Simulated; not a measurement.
# MoS2/WS2 (heterobilayer): band edges against the vacuum level, part 2 of 2

How far do hybrids and GW move each band edge of MoS2/WS2 (heterobilayer) on an absolute scale?

Density functionals and G0W0, plane waves, PAW, Coulomb interaction cut off across the vacuum. Known limits of the many-body steps: not at the basis limit; coarse mesh for a sheet; no spin-orbit coupling.

So far. Step 2 (PBEsol, 9×9×1 mesh): The gap is indirect, with the least direct gap 0.62 eV higher. Step 3 (HSE06, 9×9×1 mesh): The gap stands +0.60 eV against PBEsol.

## Step 4: G0W0@PBEsol, 304 bands, 9×9×1 mesh

G0W0 replaces the xc potential by the self-energy, built once from these orbitals. Only a window of levels is corrected, while the sums run over the empty bands that the input names.

This step: G0W0 on PBEsol, plane waves, PAW.

File input.yaml:

```yaml
crystal:
  lattice:
    - [3.1163843718, 0.0, 0.0]
    - [-1.5581921859, 2.6988680339, 0.0]
    - [0.0, 0.0, 41.2]
  atoms:
    - { symbol: Mo, position: [0.3333333333, 0.6666666667, 0.4284835154] }
    - { symbol: S, position: [0.6666666667, 0.3333333333, 0.4664004256] }
    - { symbol: S, position: [0.6666666667, 0.3333333333, 0.3905485319] }
    - { symbol: W, position: [0.6666666667, 0.3333333333, 0.5712424273] }
    - { symbol: S, position: [0.3333333333, 0.6666666667, 0.6094514681] }
    - { symbol: S, position: [0.3333333333, 0.6666666667, 0.5330469004] }
  periodic: [true, true, false]
kpoints:
  mp_grid: { grid: [9, 9, 1] }
hamiltonian:
  xc: pbesol
  pseudopotentials: { kind: paw, paw: { folder: "./paw" } }
scf:
  occupations: { method: fixed }
gw:
  n_empty_bands: 278
  ecut_chi: 50
  qp_bands: [v2, c2]
  qp_kpoints: band_edges
  screening: { model: contour_deformation }
```

The run is started by

```sh
$ dft run input.yaml --threads 3 --pin off --max-ram 92160MiB --backend cuda --events-out ev --progress --plain --runs-dir out --devices 1 --max-vram 13GiB
```

Numbers of over 12 decimals in the logs are rounded to 6 here.

The log of the run:

```text
[...]
GPUs: using 1 of 1 available (devices: 1).
[...]
GPU FFT provider: cuFFT
GPU libraries: cuBLAS 13.8.2, cuFFT 12.4.0, cuSOLVER 12.3.4
Crystal: 6 atoms, lattice volume = 346.521 Å³
Basis set: ecut = 420 eV, 6725 PW (Γ)
Bands: 32, of which v1, the nominal top of the filled ones, is band 26 counted from 1 (25 counted from 0)
Symmetry: 6 space group operations
[...]
1    28     -3.1488   -13.8453    -3.7797   -18.5292  0.7429    -2.2226    -2.2446  root
[...]
11    25     -5.9681   -19.0156     0.7444   -18.6104  0.7437    -5.6304    -5.6289  root
    11    26     -5.7253   -18.9259     0.7448   -18.4143  0.7555    -5.4929    -5.4922  root
    11    27     -4.0227   -16.1741    -3.4784   -20.6788  0.7395    -2.9722    -2.9965  root
    11    28     -3.6658   -15.8514    -3.3754   -20.1356  0.7588    -2.7409    -2.7570  root
[key lines of the parts left out:]
SCF converged after 13 iterations
Free energy (F): -18700.220520 eV
Fermi energy:    -5.240289 eV
```

Elapsed: 42 s, on 1 × NVIDIA H100 80GB HBM3 (shared by 6 runs) with 3 threads of AMD EPYC 7R13 (Zen 3), shared host; peak memory 1.8 GiB; 59 s of CPU time.

Numbers from this step:

```yaml
bands_summed: 304
plane_waves_in_the_screening_matrix: 269
g0w0_gap_on_the_mesh: 1.758 eV
k_of_the_valence_top: 0, 0, 0
k_of_the_conduction_bottom: 0.1111, 0.2222, 0
starting_gap_on_the_mesh: 1.170 eV
least_direct_g0w0_gap_on_the_computed_points: 2.496 eV
```

The gap on the mesh goes from 1.17 eV to 1.76 eV, a correction of +0.59 eV. Between the two edge states, bare exchange in place of the xc potential would open the gap by 4.99 eV, and correlation takes back 4.41 eV. The start differs from the 1.08 eV found before because this mesh misses an edge.

## Step 5: G0W0@PBEsol, 697 bands, 9×9×1 mesh

Another rung: the empty bands reach about as high as the screening cutoff, so the two stay in balance.

input.yaml: that of step 4 with these lines changed.

```diff
@@ -20,5 +20,6 @@
   occupations: { method: fixed }
+  convergence: { dr2_threshold: 1.0e-10 }
 gw:
-  n_empty_bands: 278
-  ecut_chi: 50
+  n_empty_bands: 671
+  ecut_chi: 90.0
   qp_bands: [v2, c2]
```

The log of the run:

```text
[...]
GPUs: using 1 of 1 available (devices: 1).
[...]
GPU FFT provider: cuFFT
GPU libraries: cuBLAS 13.8.2, cuFFT 12.4.0, cuSOLVER 12.3.4
Crystal: 6 atoms, lattice volume = 346.521 Å³
Basis set: ecut = 420 eV, 6725 PW (Γ)
Bands: 32, of which v1, the nominal top of the filled ones, is band 26 counted from 1 (25 counted from 0)
Symmetry: 6 space group operations
[...]
2    28     -3.3774   -14.3820    -3.9540   -18.9374  0.7293    -2.7671    -2.7760  root
[...]
11    25     -5.9677   -19.0157     0.4593   -18.6105  0.7381    -5.9137    -5.9137  root
    11    26     -5.7250   -18.9259     0.4523   -18.4142  0.7499    -5.7844    -5.7843  root
    11    27     -4.0224   -16.1741    -3.7886   -20.6788  0.7324    -3.2960    -3.3065  root
    11    28     -3.6654   -15.8514    -3.6902   -20.1356  0.7522    -3.0651    -3.0714  root
[key lines of the parts left out:]
SCF converged after 17 iterations
Free energy (F): -18700.220520 eV
Fermi energy:    -5.239922 eV
```

Run time: 1.7 min. Hardware: 1 × NVIDIA H100 80GB HBM3 (shared by 6 runs) with 3 threads; peak memory 3.2 GiB; 2.2 min of CPU time.

This step gave:

```yaml
bands_summed: 697
plane_waves_in_the_screening_matrix: 717
g0w0_gap_on_the_mesh: 1.818 eV
k_of_the_valence_top: 0, 0, 0
k_of_the_conduction_bottom: 0.1111, 0.2222, 0
starting_gap_on_the_mesh: 1.170 eV
least_direct_g0w0_gap_on_the_computed_points: 2.478 eV
```

Against the run with 9×9×1 mesh, 278 empty bands, screening to 50 eV, the gap moves by +0.06 eV.

## Step 6: Edges on one scale

Energies in eV below the vacuum level of the top face. Times are wall times on 1 × NVIDIA H100 80GB HBM3 (shared by 6 runs) with 3 threads of AMD EPYC 7R13 (Zen 3), shared host, good to a factor of about two.

```tsv
level	mesh	ionisation potential	electron affinity	difference	time
PBEsol	9×9×1	5.21	4.13	1.08	17 s
HSE06	9×9×1	5.60	3.92	1.68	59 s
G0W0@PBEsol, 304 bands	9×9×1	4.97	3.21	1.76	42 s
G0W0@PBEsol, 697 bands	9×9×1	5.30	3.48	1.82	1.7 min
```

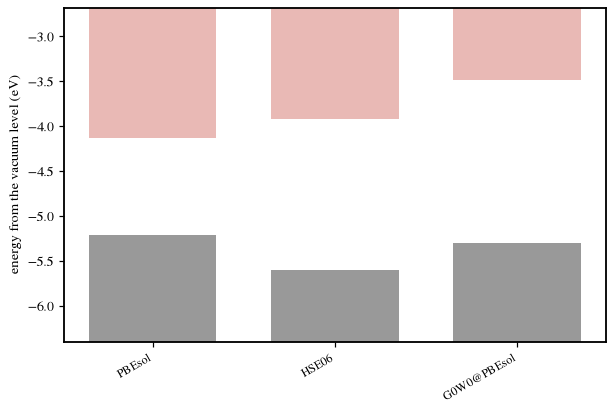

Valence (lower) and conduction (upper) bands against the vacuum level.

## Step 7: What came out

| Property | Result |
| --- | --- |
| PBEsol | IP 5.21 eV, EA 4.13 eV |
| HSE06 | IP 5.60 eV, EA 3.92 eV |
| G0W0@PBEsol, 697 bands (short of the band limit) | IP 5.30 eV, EA 3.48 eV |
| estimated G0W0 limit | IP 5.55 eV, EA 3.69 eV |
| known limits | not at the basis limit; coarse mesh for a sheet; no spin-orbit coupling |

In words: From 304 to 697 bands the ionisation potential grows by +0.33 eV while the gap changes by +0.06 eV. A line in one over the bands estimates limits of 5.55 eV and 3.69 eV. The sheet has a dipole: the vacuum levels of its two faces differ (by 0.05 eV in one of the runs), so the bottom face's values shift. The 9×9×1 mesh misses a band edge: over a band path and the mesh of a run apart the PBEsol gap is 1.08 eV, so the G0W0 gap over the zone may lie about 0.09 eV below its value on the mesh. Absolute G0W0 levels, the valence edge above all, usually converge more slowly with bands than the gap, and all values hold for this one mesh. The mesh in the plane is coarse for a sheet; gap and any exciton binding can still move on denser ones. The many-body steps are scalar-relativistic: spin-orbit coupling is not in them.

[Paths, hosts, dates, memory and timing lines, banners, echoed tables and standing remarks are left out of the program output.]

[Logs are printed without paths, hosts, clocks, repeated set-up lines and the standing remarks that a program may print on its own settings, such as how far it seeks lower states.]

[Runs of the session that timed out or met a known fault of the program may be left out.]

[Cells called generated may have been cut or substituted from an entry of the Crystallography Open Database or the Materials Project.]

[Hosts, paths, dates, database ids (printed as entryN), source tags and the programs' standing remarks are cut or masked in the printed files.]
